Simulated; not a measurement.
# Zone-centre vibrations of SiCl

A single layer of SiCl with a hexagonal cell, 4.9 Å from its lowest to its highest nuclei; a = 3.902 Å in the plane. Zone-centre modes computed with PBEsol by linear response (a plane-wave cutoff of 420 eV and 9 × 9 × 1 k-points). Each line is drawn with a width of 6 cm⁻¹, chosen for the plot; the lines are those of transverse modes.

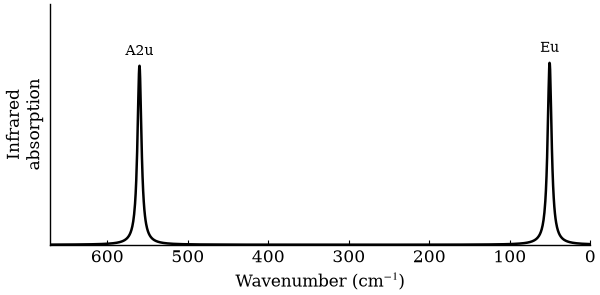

The primitive cell has four atoms, so there are 9 optical modes at the zone centre; they fall on six frequencies. In the infrared spectrum the Eu mode at 50.6 cm⁻¹ is the strongest.

| frequency (cm⁻¹) | modes | symmetry | infrared (strongest = 100) |
| --- | --- | --- | --- |
| 50.6 | 2 | Eu | 100 |
| 76.5 | 2 | Eg | 0 |
| 250.9 | 1 | A1g | 0 |
| 521.1 | 2 | Eg | 0 |
| 560.1 | 1 | A2u | 98 |
| 581.0 | 1 | A1g | 0 |

The run (DFPT phonons, PBEsol, SiCl, 4 atoms, k-mesh 9×9×1, cutoff 420 eV) took 89 s on 4 threads of Arm Neoverse V1, shared host.
